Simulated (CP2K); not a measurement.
# NEXAFS of formamide monohydrate from linear-response TDDFT, part 2 of 2

Where do the core excitations of formamide monohydrate lie (N K and O K edges), and which settings decide that?

CP2K 2026.2; core excitations of formamide monohydrate by linear-response TDDFT with core-valence separation.

So far. Step 2 (Relaxing the start structure): The optimisation converged. Bond lengths (Å): N1–C2 1.353, C2–O3 1.237, N–H 1.013 to 1.022, C–H 1.109, O–H 0.970 to 0.991. Step 4 (GW2X correction, N K edge): Against PBEh(45%) in aug-cc-pVDZ, the leading line moves by +5.49 eV, to 403.15 eV.

### 6. GW2X correction, O K edge

Level of this step: core excitations by linear-response TDDFT with core-valence separation, all-electron GAPW, PBEh(45%), GW2X correction of the core level (CP2K).

Changed: GW2X switched on. The orbitals of the earlier run with this functional and basis are copied in, so most of the SCF is skipped.

run.inp reads:

```
&GLOBAL
  PROJECT mol
  RUN_TYPE ENERGY
  PRINT_LEVEL LOW
  PREFERRED_DIAG_LIBRARY SCALAPACK
&END GLOBAL
&FORCE_EVAL
  &DFT
    BASIS_SET_FILE_NAME EMSL_BASIS_SETS
    POTENTIAL_FILE_NAME POTENTIAL
    AUTO_BASIS RI_XAS MEDIUM
    CHARGE 0
    &MGRID
      CUTOFF 300
      REL_CUTOFF 50
      NGRIDS 5
    &END MGRID
    &QS
      METHOD GAPW
    &END QS
    &POISSON
      PERIODIC NONE
      PSOLVER WAVELET
    &END POISSON
    &SCF
      SCF_GUESS RESTART
      EPS_SCF 1.0E-07
      MAX_SCF 60
    &END SCF
    &XC
      &XC_FUNCTIONAL
        &HYB_GGA_XC_PBEH
          _BETA 0.45
        &END HYB_GGA_XC_PBEH
      &END XC_FUNCTIONAL
      &HF
        FRACTION 0.45
        &MEMORY
          MAX_MEMORY 4800
        &END MEMORY
      &END HF
    &END XC
    &XAS_TDP
      &DONOR_STATES
        DEFINE_EXCITED BY_INDEX
        ATOM_LIST 3 4
        STATE_TYPES 1s 1s
        N_SEARCH 4
        LOCALIZE
      &END DONOR_STATES
      TAMM_DANCOFF T
      N_EXCITED 24
      GRID O 150 200
      &KERNEL
        RI_REGION 3
        &XC_FUNCTIONAL
          &HYB_GGA_XC_PBEH
            _BETA 0.45
          &END HYB_GGA_XC_PBEH
        &END XC_FUNCTIONAL
        &EXACT_EXCHANGE
          FRACTION 0.45
        &END EXACT_EXCHANGE
      &END KERNEL
      &GW2X
      &END GW2X
    &END XAS_TDP
    &LOCALIZE
    &END LOCALIZE
  &END DFT
  &SUBSYS
    &CELL
      ABC 13 13 13
      PERIODIC NONE
    &END CELL
    &TOPOLOGY
      &CENTER_COORDINATES
      &END CENTER_COORDINATES
    &END TOPOLOGY
    &COORD
      N     0.173810    0.439417   -1.108661
      C    -1.003613   -0.144973   -0.790112
      O    -1.268294   -0.638628    0.312899
      O     1.127358   -0.104790    1.639717
      H     0.312673    0.857261   -2.020454
      H     0.902008    0.519857   -0.395980
      H    -1.738583   -0.152612   -1.620758
      H     0.210587   -0.412953    1.421871
      H     1.284053   -0.362577    2.561478
    &END COORD
    &KIND N
      BASIS_SET aug-cc-pVDZ
      POTENTIAL ALL
    &END KIND
    &KIND C
      BASIS_SET aug-cc-pVDZ
      POTENTIAL ALL
    &END KIND
    &KIND O
      BASIS_SET aug-cc-pVDZ
      POTENTIAL ALL
    &END KIND
    &KIND H
      BASIS_SET aug-cc-pVDZ
      POTENTIAL ALL
    &END KIND
  &END SUBSYS
&END FORCE_EVAL
```

On the command line:

```sh
$ OMP_NUM_THREADS=2 cp2k.psmp -i run.inp -o run.out
```

Numbers of over 12 decimals in the logs are rounded to 6 here.

Output:

```text
 [... SCF ...]
 Total energy:                                              -246.113503
 [...]
  # Start of calculations for donor state of type 1s for atom   3 of kind O
    The following localized MO(s) have been associated with the donor state(s)
    based on the overlap with the components of a minimal STO basis:
                                             Spin   MO index     overlap(sum)
                                                1          1          0.99641
[...]
4                        0.000022
      Final GW2X shift for this donor MO (eV):   5.860972
    Calculations done:
    First singlet XAS excitation energy (eV):                535.661652
    Ionization potentials for XPS (GW2X):                    538.462088
  !===========================================================================!
  !     End of TDDFPT driven X-rays absorption spectroscopy calculations      !
  !===========================================================================!
 ENERGY| Total FORCE_EVAL ( QS ) energy [hartree]           -245.001702
```

Elapsed: 19 s, on 2 threads of Arm Neoverse V1, shared host; peak memory 1.4 GiB; 31 s of CPU time.

The closing ENERGY line (-245.002 Ha) differs from the SCF total energy (-246.114 Ha); it is printed after the GW2X step and isn't used here.

Against PBEh(45%) in aug-cc-pVDZ, the leading lines move by +4.70 eV (O3, to 532.33) and +5.86 eV (O4, to 535.66).

| atom | GW2X shift (eV) | core ionisation energy (eV) | leading line (eV) | term value (eV) |
| --- | --- | --- | --- | --- |
| O3 | 4.71 | 537.40 | 532.33 | 5.07 |
| O4 | 5.86 | 538.46 | 535.66 | 2.80 |

### 7. Another functional, N K edge

Changed: functional from PBEh(45%) to PBE0.

run.inp reads:

```
&GLOBAL
  PROJECT mol
  RUN_TYPE ENERGY
  PRINT_LEVEL LOW
  PREFERRED_DIAG_LIBRARY SCALAPACK
&END GLOBAL
&FORCE_EVAL
  &DFT
    BASIS_SET_FILE_NAME EMSL_BASIS_SETS
    POTENTIAL_FILE_NAME POTENTIAL
    AUTO_BASIS RI_XAS MEDIUM
    CHARGE 0
    &MGRID
      CUTOFF 300
      REL_CUTOFF 50
      NGRIDS 5
    &END MGRID
    &QS
      METHOD GAPW
    &END QS
    &POISSON
      PERIODIC NONE
      PSOLVER WAVELET
    &END POISSON
    &SCF
      SCF_GUESS ATOMIC
      EPS_SCF 1.0E-07
      MAX_SCF 60
    &END SCF
    &XC
      &XC_FUNCTIONAL
        &HYB_GGA_XC_PBEH
        &END HYB_GGA_XC_PBEH
      &END XC_FUNCTIONAL
      &HF
        FRACTION 0.25
        &MEMORY
          MAX_MEMORY 4800
        &END MEMORY
      &END HF
    &END XC
    &XAS_TDP
      &DONOR_STATES
        DEFINE_EXCITED BY_INDEX
        ATOM_LIST 1
        STATE_TYPES 1s
        N_SEARCH 4
        LOCALIZE
      &END DONOR_STATES
      TAMM_DANCOFF T
      N_EXCITED 24
      GRID N 150 200
      &KERNEL
        RI_REGION 3
        &XC_FUNCTIONAL
          &HYB_GGA_XC_PBEH
          &END HYB_GGA_XC_PBEH
        &END XC_FUNCTIONAL
        &EXACT_EXCHANGE
          FRACTION 0.25
        &END EXACT_EXCHANGE
      &END KERNEL
    &END XAS_TDP
    &LOCALIZE
    &END LOCALIZE
  &END DFT
  &SUBSYS
    &CELL
      ABC 13 13 13
      PERIODIC NONE
    &END CELL
    &TOPOLOGY
      &CENTER_COORDINATES
      &END CENTER_COORDINATES
    &END TOPOLOGY
    &COORD
      N     0.173810    0.439417   -1.108661
      C    -1.003613   -0.144973   -0.790112
      O    -1.268294   -0.638628    0.312899
      O     1.127358   -0.104790    1.639717
      H     0.312673    0.857261   -2.020454
      H     0.902008    0.519857   -0.395980
      H    -1.738583   -0.152612   -1.620758
      H     0.210587   -0.412953    1.421871
      H     1.284053   -0.362577    2.561478
    &END COORD
    &KIND N
      BASIS_SET aug-cc-pVDZ
      POTENTIAL ALL
    &END KIND
    &KIND C
      BASIS_SET aug-cc-pVDZ
      POTENTIAL ALL
    &END KIND
    &KIND O
      BASIS_SET aug-cc-pVDZ
      POTENTIAL ALL
    &END KIND
    &KIND H
      BASIS_SET aug-cc-pVDZ
      POTENTIAL ALL
    &END KIND
  &END SUBSYS
&END FORCE_EVAL
```

Output:

```text
 [... SCF ...]
 Total energy:                                              -246.108591
 [...]
  # Start of calculations for donor state of type 1s for atom   1 of kind N
    The following localized MO(s) have been associated with the donor state(s)
    based on the overlap with the components of a minimal STO basis:
                                             Spin   MO index     overlap(sum)
                                                1          3          0.99385
    The next best overlap for spin 1 is 0.00000 for MO with index    1
    Mulliken population analysis retricted to the associated MO(s) yields:
                                                  Spin  MO index     charge
                                                     1         3      0.994
    Calculations done:
    First singlet XAS excitation energy (eV):                390.358102
  !===========================================================================!
  !     End of TDDFPT driven X-rays absorption spectroscopy calculations      !
  !===========================================================================!
 ENERGY| Total FORCE_EVAL ( QS ) energy [hartree]           -246.108591
```

The job ended after 54 s (2 threads; peak memory 1.4 GiB; 88 s of CPU time).

Against PBEh(45%) in aug-cc-pVDZ, the leading line moves by -7.30 eV, to 390.36 eV; the strength of N1's goes from 0.0226 to 0.0173. The next line of N1 over the strength cut lies 0.77 eV higher, against 0.91.

### 8. Another basis, N K edge

Changed: basis from aug-cc-pVDZ to 6-31G*.

run.inp reads:

```
&GLOBAL
  PROJECT mol
  RUN_TYPE ENERGY
  PRINT_LEVEL LOW
  PREFERRED_DIAG_LIBRARY SCALAPACK
&END GLOBAL
&FORCE_EVAL
  &DFT
    BASIS_SET_FILE_NAME EMSL_BASIS_SETS
    POTENTIAL_FILE_NAME POTENTIAL
    AUTO_BASIS RI_XAS MEDIUM
    CHARGE 0
    &MGRID
      CUTOFF 300
      REL_CUTOFF 50
      NGRIDS 5
    &END MGRID
    &QS
      METHOD GAPW
    &END QS
    &POISSON
      PERIODIC NONE
      PSOLVER WAVELET
    &END POISSON
    &SCF
      SCF_GUESS ATOMIC
      EPS_SCF 1.0E-07
      MAX_SCF 60
    &END SCF
    &XC
      &XC_FUNCTIONAL
        &HYB_GGA_XC_PBEH
          _BETA 0.45
        &END HYB_GGA_XC_PBEH
      &END XC_FUNCTIONAL
      &HF
        FRACTION 0.45
        &MEMORY
          MAX_MEMORY 4800
        &END MEMORY
      &END HF
    &END XC
    &XAS_TDP
      &DONOR_STATES
        DEFINE_EXCITED BY_INDEX
        ATOM_LIST 1
        STATE_TYPES 1s
        N_SEARCH 4
        LOCALIZE
      &END DONOR_STATES
      TAMM_DANCOFF T
      N_EXCITED 24
      GRID N 150 200
      &KERNEL
        RI_REGION 3
        &XC_FUNCTIONAL
          &HYB_GGA_XC_PBEH
            _BETA 0.45
          &END HYB_GGA_XC_PBEH
        &END XC_FUNCTIONAL
        &EXACT_EXCHANGE
          FRACTION 0.45
        &END EXACT_EXCHANGE
      &END KERNEL
    &END XAS_TDP
    &LOCALIZE
    &END LOCALIZE
  &END DFT
  &SUBSYS
    &CELL
      ABC 13 13 13
      PERIODIC NONE
    &END CELL
    &TOPOLOGY
      &CENTER_COORDINATES
      &END CENTER_COORDINATES
    &END TOPOLOGY
    &COORD
      N     0.173810    0.439417   -1.108661
      C    -1.003613   -0.144973   -0.790112
      O    -1.268294   -0.638628    0.312899
      O     1.127358   -0.104790    1.639717
      H     0.312673    0.857261   -2.020454
      H     0.902008    0.519857   -0.395980
      H    -1.738583   -0.152612   -1.620758
      H     0.210587   -0.412953    1.421871
      H     1.284053   -0.362577    2.561478
    &END COORD
    &KIND N
      BASIS_SET 6-31G*
      POTENTIAL ALL
    &END KIND
    &KIND C
      BASIS_SET 6-31G*
      POTENTIAL ALL
    &END KIND
    &KIND O
      BASIS_SET 6-31G*
      POTENTIAL ALL
    &END KIND
    &KIND H
      BASIS_SET 6-31G*
      POTENTIAL ALL
    &END KIND
  &END SUBSYS
&END FORCE_EVAL
```

Output:

```text
 [... SCF ...]
 Total energy:                                              -246.045179
 [...]
  # Start of calculations for donor state of type 1s for atom   1 of kind N
    The following localized MO(s) have been associated with the donor state(s)
    based on the overlap with the components of a minimal STO basis:
                                             Spin   MO index     overlap(sum)
                                                1          3          0.99829
    The next best overlap for spin 1 is 0.00000 for MO with index    1
    Mulliken population analysis retricted to the associated MO(s) yields:
                                                  Spin  MO index     charge
                                                     1         3      0.999
    Calculations done:
    First singlet XAS excitation energy (eV):                397.835390
  !===========================================================================!
  !     End of TDDFPT driven X-rays absorption spectroscopy calculations      !
  !===========================================================================!
 ENERGY| Total FORCE_EVAL ( QS ) energy [hartree]           -246.045179
```

Run time: 36 s. Hardware: 2 threads; peak memory 1.1 GiB.

Against PBEh(45%) in aug-cc-pVDZ, the leading line moves by +0.17 eV, to 397.83 eV. The next line of N1 over the strength cut lies 1.54 eV higher, against 0.91.

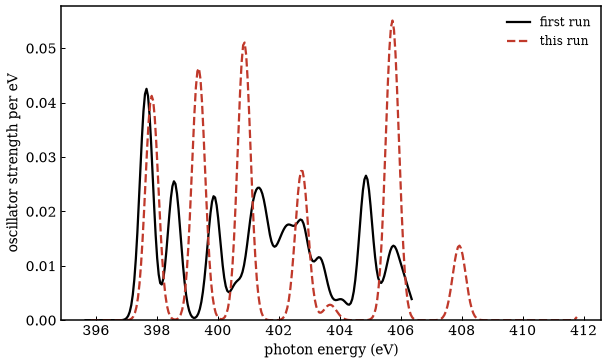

This run beside the first.

### 9. Another functional, O K edge

Changed: functional from PBEh(45%) to PBEh(60%).

run.inp reads:

```
&GLOBAL
  PROJECT mol
  RUN_TYPE ENERGY
  PRINT_LEVEL LOW
  PREFERRED_DIAG_LIBRARY SCALAPACK
&END GLOBAL
&FORCE_EVAL
  &DFT
    BASIS_SET_FILE_NAME EMSL_BASIS_SETS
    POTENTIAL_FILE_NAME POTENTIAL
    AUTO_BASIS RI_XAS MEDIUM
    CHARGE 0
    &MGRID
      CUTOFF 300
      REL_CUTOFF 50
      NGRIDS 5
    &END MGRID
    &QS
      METHOD GAPW
    &END QS
    &POISSON
      PERIODIC NONE
      PSOLVER WAVELET
    &END POISSON
    &SCF
      SCF_GUESS ATOMIC
      EPS_SCF 1.0E-07
      MAX_SCF 60
    &END SCF
    &XC
      &XC_FUNCTIONAL
        &HYB_GGA_XC_PBEH
          _BETA 0.60
        &END HYB_GGA_XC_PBEH
      &END XC_FUNCTIONAL
      &HF
        FRACTION 0.6
        &MEMORY
          MAX_MEMORY 4800
        &END MEMORY
      &END HF
    &END XC
    &XAS_TDP
      &DONOR_STATES
        DEFINE_EXCITED BY_INDEX
        ATOM_LIST 3 4
        STATE_TYPES 1s 1s
        N_SEARCH 4
        LOCALIZE
      &END DONOR_STATES
      TAMM_DANCOFF T
      N_EXCITED 24
      GRID O 150 200
      &KERNEL
        RI_REGION 3
        &XC_FUNCTIONAL
          &HYB_GGA_XC_PBEH
            _BETA 0.60
          &END HYB_GGA_XC_PBEH
        &END XC_FUNCTIONAL
        &EXACT_EXCHANGE
          FRACTION 0.6
        &END EXACT_EXCHANGE
      &END KERNEL
    &END XAS_TDP
    &LOCALIZE
    &END LOCALIZE
  &END DFT
  &SUBSYS
    &CELL
      ABC 13 13 13
      PERIODIC NONE
    &END CELL
    &TOPOLOGY
      &CENTER_COORDINATES
      &END CENTER_COORDINATES
    &END TOPOLOGY
    &COORD
      N     0.173810    0.439417   -1.108661
      C    -1.003613   -0.144973   -0.790112
      O    -1.268294   -0.638628    0.312899
      O     1.127358   -0.104790    1.639717
      H     0.312673    0.857261   -2.020454
      H     0.902008    0.519857   -0.395980
      H    -1.738583   -0.152612   -1.620758
      H     0.210587   -0.412953    1.421871
      H     1.284053   -0.362577    2.561478
    &END COORD
    &KIND N
      BASIS_SET aug-cc-pVDZ
      POTENTIAL ALL
    &END KIND
    &KIND C
      BASIS_SET aug-cc-pVDZ
      POTENTIAL ALL
    &END KIND
    &KIND O
      BASIS_SET aug-cc-pVDZ
      POTENTIAL ALL
    &END KIND
    &KIND H
      BASIS_SET aug-cc-pVDZ
      POTENTIAL ALL
    &END KIND
  &END SUBSYS
&END FORCE_EVAL
```

Output:

```text
 [... SCF ...]
 Total energy:                                              -246.119737
 [...]
  # Start of calculations for donor state of type 1s for atom   3 of kind O
    The following localized MO(s) have been associated with the donor state(s)
    based on the overlap with the components of a minimal STO basis:
                                             Spin   MO index     overlap(sum)
                                                1          1          0.99688
[...]
Mulliken population analysis retricted to the associated MO(s) yields:
                                                  Spin  MO index     charge
                                                     1         2      0.998
    Calculations done:
    First singlet XAS excitation energy (eV):                535.985476
  !===========================================================================!
  !     End of TDDFPT driven X-rays absorption spectroscopy calculations      !
  !===========================================================================!
 ENERGY| Total FORCE_EVAL ( QS ) energy [hartree]           -246.119737
```

Elapsed: 58 s, on 2 threads; peak memory 1.4 GiB.

Against PBEh(45%) in aug-cc-pVDZ, the leading lines move by +5.83 eV (O3, to 533.46) and +6.19 eV (O4, to 535.99); the strength of O3's goes from 0.0356 to 0.0404. The next line of O3 over the strength cut lies 4.41 eV higher, against 3.32.

### 10. Another basis, O K edge

Changed: basis from aug-cc-pVDZ to pc-1.

run.inp reads:

```
&GLOBAL
  PROJECT mol
  RUN_TYPE ENERGY
  PRINT_LEVEL LOW
  PREFERRED_DIAG_LIBRARY SCALAPACK
&END GLOBAL
&FORCE_EVAL
  &DFT
    BASIS_SET_FILE_NAME EMSL_BASIS_SETS
    POTENTIAL_FILE_NAME POTENTIAL
    AUTO_BASIS RI_XAS MEDIUM
    CHARGE 0
    &MGRID
      CUTOFF 300
      REL_CUTOFF 50
      NGRIDS 5
    &END MGRID
    &QS
      METHOD GAPW
    &END QS
    &POISSON
      PERIODIC NONE
      PSOLVER WAVELET
    &END POISSON
    &SCF
      SCF_GUESS ATOMIC
      EPS_SCF 1.0E-07
      MAX_SCF 60
    &END SCF
    &XC
      &XC_FUNCTIONAL
        &HYB_GGA_XC_PBEH
          _BETA 0.45
        &END HYB_GGA_XC_PBEH
      &END XC_FUNCTIONAL
      &HF
        FRACTION 0.45
        &MEMORY
          MAX_MEMORY 4800
        &END MEMORY
      &END HF
    &END XC
    &XAS_TDP
      &DONOR_STATES
        DEFINE_EXCITED BY_INDEX
        ATOM_LIST 3 4
        STATE_TYPES 1s 1s
        N_SEARCH 4
        LOCALIZE
      &END DONOR_STATES
      TAMM_DANCOFF T
      N_EXCITED 24
      GRID O 150 200
      &KERNEL
        RI_REGION 3
        &XC_FUNCTIONAL
          &HYB_GGA_XC_PBEH
            _BETA 0.45
          &END HYB_GGA_XC_PBEH
        &END XC_FUNCTIONAL
        &EXACT_EXCHANGE
          FRACTION 0.45
        &END EXACT_EXCHANGE
      &END KERNEL
    &END XAS_TDP
    &LOCALIZE
    &END LOCALIZE
  &END DFT
  &SUBSYS
    &CELL
      ABC 13 13 13
      PERIODIC NONE
    &END CELL
    &TOPOLOGY
      &CENTER_COORDINATES
      &END CENTER_COORDINATES
    &END TOPOLOGY
    &COORD
      N     0.173810    0.439417   -1.108661
      C    -1.003613   -0.144973   -0.790112
      O    -1.268294   -0.638628    0.312899
      O     1.127358   -0.104790    1.639717
      H     0.312673    0.857261   -2.020454
      H     0.902008    0.519857   -0.395980
      H    -1.738583   -0.152612   -1.620758
      H     0.210587   -0.412953    1.421871
      H     1.284053   -0.362577    2.561478
    &END COORD
    &KIND N
      BASIS_SET pc-1
      POTENTIAL ALL
    &END KIND
    &KIND C
      BASIS_SET pc-1
      POTENTIAL ALL
    &END KIND
    &KIND O
      BASIS_SET pc-1
      POTENTIAL ALL
    &END KIND
    &KIND H
      BASIS_SET pc-1
      POTENTIAL ALL
    &END KIND
  &END SUBSYS
&END FORCE_EVAL
```

Output:

```text
 [... SCF ...]
 Total energy:                                              -246.018685
 [...]
  # Start of calculations for donor state of type 1s for atom   3 of kind O
    The following localized MO(s) have been associated with the donor state(s)
    based on the overlap with the components of a minimal STO basis:
                                             Spin   MO index     overlap(sum)
                                                1          1          0.99878
[...]
Mulliken population analysis retricted to the associated MO(s) yields:
                                                  Spin  MO index     charge
                                                     1         2      1.000
    Calculations done:
    First singlet XAS excitation energy (eV):                529.479841
  !===========================================================================!
  !     End of TDDFPT driven X-rays absorption spectroscopy calculations      !
  !===========================================================================!
 ENERGY| Total FORCE_EVAL ( QS ) energy [hartree]           -246.018685
```

It took 41 s on 2 threads; peak memory 1.2 GiB.

Against PBEh(45%) in aug-cc-pVDZ, the leading lines move by -0.71 eV (O3, to 526.92) and -0.32 eV (O4, to 529.48); the strength of O3's goes from 0.0356 to 0.0377. The next line of O3 over the strength cut lies 4.50 eV higher, against 3.32.

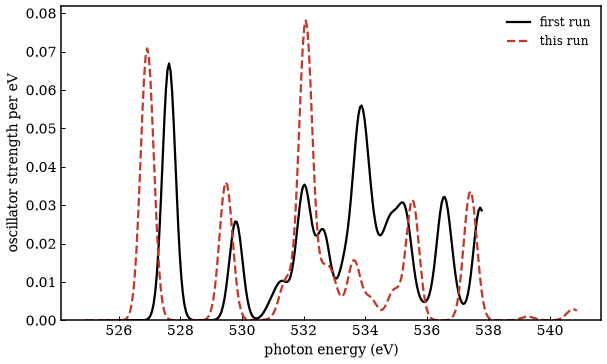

This run beside the first.

### 11. The N K edge level by level

```
           level  exact exchange (%)  N1 (eV)
            PBE0                  25   390.36
       PBEh(45%)                  45   397.66
PBEh(45%) + GW2X                  45   403.15
```

Leading lines.

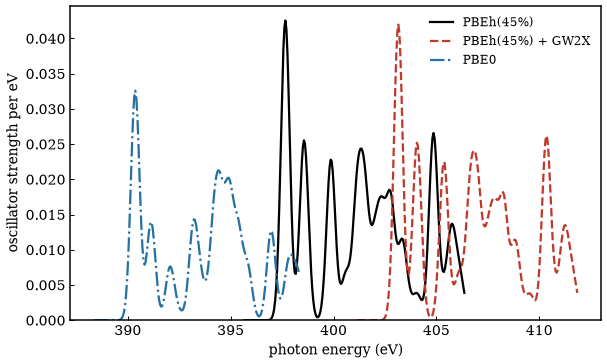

The spectrum at each level.

### 12. The O K edge level by level

```csv
level,exact exchange (%),O3 (eV),O4 (eV)
PBEh(45%),45,527.63,529.80
PBEh(60%),60,533.46,535.99
PBEh(45%) + GW2X,45,532.33,535.66
```

Leading lines.

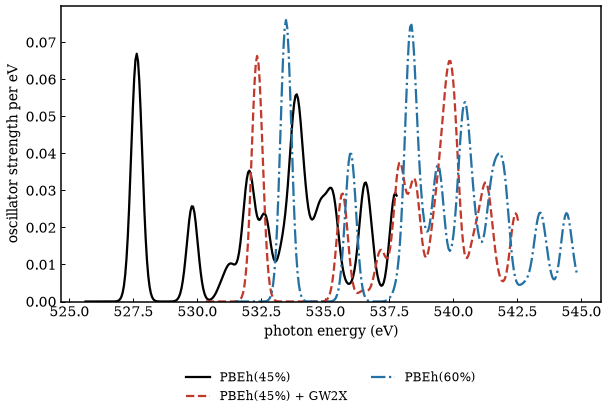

The spectrum at each level.

### 13. Outcome

* N 1s ionisation energy, PBEh(45%) + GW2X: N1 407.02 eV
* O 1s ionisation energy, PBEh(45%) + GW2X: O3 537.40 and O4 538.46 eV
* N K edge, leading lines, PBEh(45%) + GW2X: N1 403.15 eV
* O K edge, leading lines, PBEh(45%) + GW2X: O3 532.33 eV and O4 535.66 eV

In words: At the N K edge the leading line of N1 moves from 390.4 eV (PBE0) to 397.7 eV (PBEh(45%)); with GW2X it lies at 403.1 eV (PBEh(45%)). At the O K edge the leading line of O3 moves from 527.6 eV (PBEh(45%)) to 533.5 eV (PBEh(60%)); with GW2X it lies at 532.3 eV (PBEh(45%)). At PBEh(45%) + GW2X the leading lines run from O3 (bonded to C, takes 1 H bond) to O4 (bonded to 2 H, gives 1 H bond, takes 1) over 3.33 eV. Lines are vertical, at one geometry, with no vibrational structure. GW2X ionisation energies and lines can be off by 1 to 2 eV either way, and a good line position may hide errors that cancel. These values hold no scalar relativity, about 0.2 eV for N 1s. Rydberg lines, and the discretised continuum above threshold, depend on the basis and the box. This is one low-energy arrangement of the cluster, relaxed without a dispersion correction; others exist.

[Banner, clock and machine lines of the logs are left out without a mark of their own.]

[Logs are printed without paths, hosts, clocks, repeated set-up lines and the standing remarks that a program may print on its own settings, such as how far it seeks lower states.]

[Hosts, paths, dates, database ids (printed as entryN), source tags and the programs' standing remarks are cut or masked in the printed files.]
